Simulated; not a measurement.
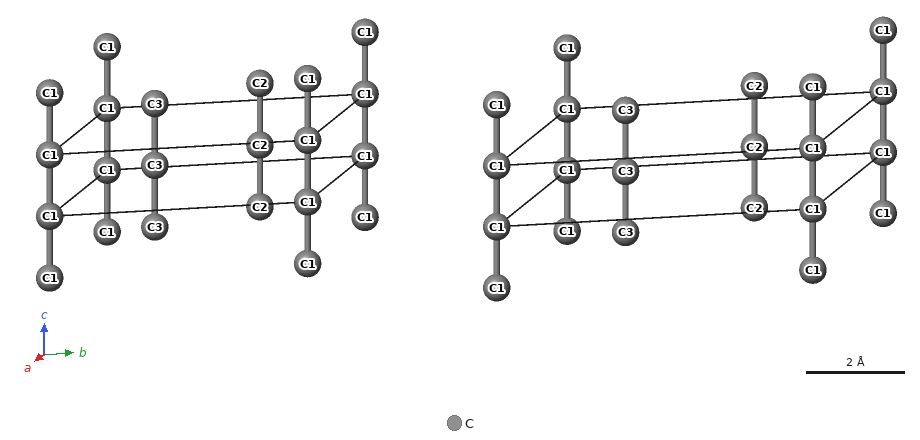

Two geometries of solid C (built on the omega_191 type) (coarse preliminary run), drawn at one scale. One is the start of a relaxation, the other its converged end. The picture is a ball-and-stick view of the cell of the calculation, seen slightly off an axis.

Theory: DFT PBEsol, scalar-relativistic, plane waves, PAW. Set-up: plane-wave cutoff 420 eV; k-point mesh 3 × 3 × 12; occupations gaussian; smearing width 0.1 eV; no spin polarisation; cell and atoms relaxed; force threshold 0.04 eV/Å; at most 70 steps.

### Which one is relaxed?

The left one is the relaxed one. Case: omega type (P6/mmm, No. 191). No atom moves by more than 0.005 Å relative to the cell. The volume changes by −32.8 %, with a = b 6.812 → 5.557 Å (−18.4 %), c 1.272 → 1.285 Å (+1.0 %). Among the contacts that change: C1–C1 1.272 → 1.285 Å. The space group stays P6/mmm (No. 191). The energy falls by 85.3 meV per atom in 6 accepted moves (8 points after the start). All forces vanish by symmetry, so only the cell relaxes. The pressure goes from 3.32 to −0.04 GPa. At 2 points the geometry stayed and the basis and grid were re-selected for the new cell (energy shift of 2.9 meV per atom at most each time). The run took about 7 core-seconds on a shared host.

Limits of the set-up: the k-point mesh is coarse for a cell with partly filled bands.
